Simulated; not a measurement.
# Electron bands of 1T-IrSe₂ under 1T-MnBr₂ by spin

1T-IrSe₂ under 1T-MnBr₂; a = 3.747 Å in the plane. A PBE+U calculation by the program (a plane-wave cutoff of 420 eV and 18 × 18 × 1 k-points). The cell of 6 atoms carries a moment of 4.97 μB. Zero is the Fermi level, the same for both spins.

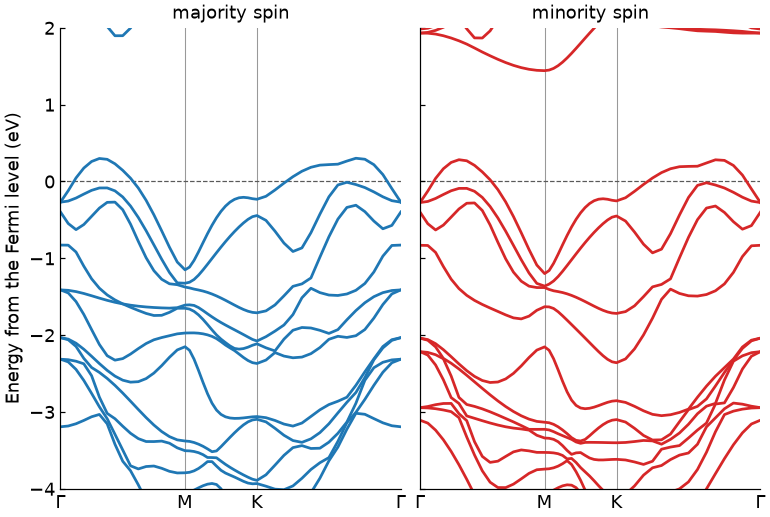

One majority band crosses the Fermi level. One minority band crosses the Fermi level. The bands are those of this one magnetic state; whether another order of the moments lies lower isn't tested here. Spin–orbit coupling is left out.

Measured cost: 63 s on 4 threads of Intel Xeon Platinum 8488C (Sapphire Rapids), shared host (SCF, bands and DOS, PBE+U-D4, spin-polarised, MnIrSe2Br2, 6 atoms, k-mesh 18×18×1, cutoff 420 eV).
